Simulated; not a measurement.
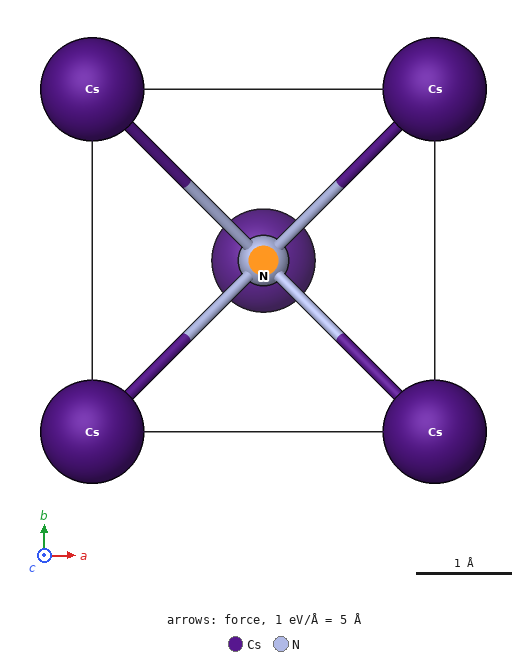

Starting geometry of a crystal of CsN2 (built on the MoSi2 (C11b)_139 type) (coarse preliminary run) with the computed forces as orange arrows. A ball-and-stick model of the conventional cell (2 times the calculation's cell), seen along the c axis. Lengths and directions refer to the drawn axes.

Case: MoSi2 (C11b) type (I4/mmm, No. 139).

Level of theory: DFT PBE, scalar-relativistic, plane waves, PAW.

The input:
```yaml
crystal:
  lattice:
    - [-1.8023124826, 1.8023124826, 4.4212978088]
    - [1.8023124826, -1.8023124826, 4.4212978088]
    - [1.8023124826, 1.8023124826, -4.4212978088]
  atoms:
    - { symbol: Cs, position: [0.0, 0.0, 0.0], spin: 0.2 }
    - { symbol: "N", position: [0.665, 0.665, 0.0], spin: 2.49 }
    - { symbol: "N", position: [0.335, 0.335, 0.0], spin: 2.49 }
basis:
  ecutwfc: 420
kpoints:
  mp_grid: { grid: [6, 6, 6] }
hamiltonian:
  xc: pbe
scf:
  occupations: { method: gaussian, width: 0.1 }
  lower_state_search: "off"
output:
  forces: true
  stress: true
  eigenvalues: true
  populations: true
magnetization:
  spin_polarized: true
relax:
  adjacent_minimum: "off"
  f_tol: 0.04
  max_steps: 70
  cell: { stress_tol: 0.4 }
```

Command:
```bash
dft run input.yaml --threads 1 --pin off --max-ram 2560MiB --backend cpu --events-out ev --progress --plain --runs-dir out
```

### What follows when this structure is relaxed?

It isn't relaxed: the largest force vector, on N atoms, is 0.13 eV/Å. Measured relative to the changing cell, the final displacements run against the starting forces (cosine between the two patterns −1.00). The largest moves relative to the cell, 0.20 Å, are those of N2 and N3. N3 goes along +c. Cs stays in place. The volume changes by +46.8 %, with a = b 3.605 → 4.266 Å (+18.3 %), c 8.843 → 9.271 Å (+4.8 %). Near-neighbour distances that change, for instance: Cs1–N2 2.937 → 3.295 Å, Cs1–N2 (another image) 2.962 → 3.309 Å. Bond angles that change, for instance: Cs1–N2–Cs1 120.4° → 132.5°, Cs1–N2–Cs1 119.8° → 113.7°, Cs1–N2–Cs1 75.7° → 80.7°. The space group stays I4/mmm (No. 139). The energy falls by 0.590 eV per cell of the calculation in 9 accepted moves (13 points after the start). The largest force component goes from 0.13 to 0.0037 eV/Å. The pressure goes from 9.61 to 0.28 GPa. The line search rejected the trial steps at points 5, 7 of the run, counted from 0. At 2 points the geometry stayed and the basis and grid were re-selected for the new cell (energy shift of 0.119 eV per cell of the calculation at most each time). Cost: 57 s on 1 thread of Intel(R) Xeon(R) Platinum 8375C CPU @ 2.90GHz (Ice Lake), on a shared host, peak memory 0.45 GiB.
